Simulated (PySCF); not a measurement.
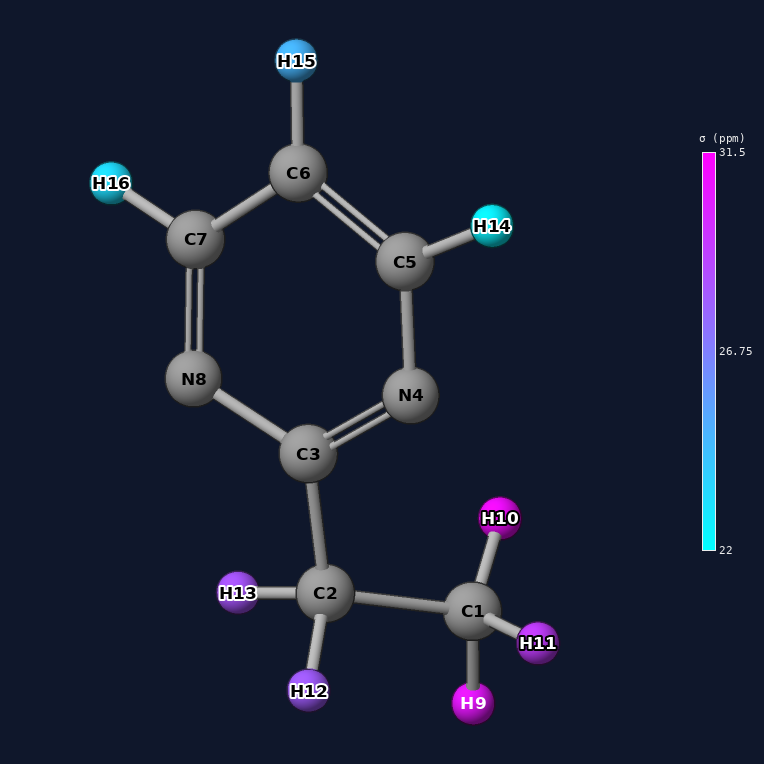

Atoms are coloured by their isotropic NMR shieldings (H only, the others grey). Geometry: a frame of a GFN2-xTB molecular-dynamics simulation, not a minimum. Method: GIAO PBE0/pcSseg-1 NMR shielding, non-relativistic, gas phase (PySCF 2.14.0).

Give the isotropic NMR shieldings of the H atoms atom by atom.

```tsv
atom	σ (ppm)
H9	30.59
H10	31.01
H11	29.21
H12	28.02
H13	28.29
H14	22.45
H15	24.69
H16	23.25
```

The PBE0/pcSseg-1 NMR shielding run behind this (16 atoms in its input) took 68 s on one thread (processor not recorded).
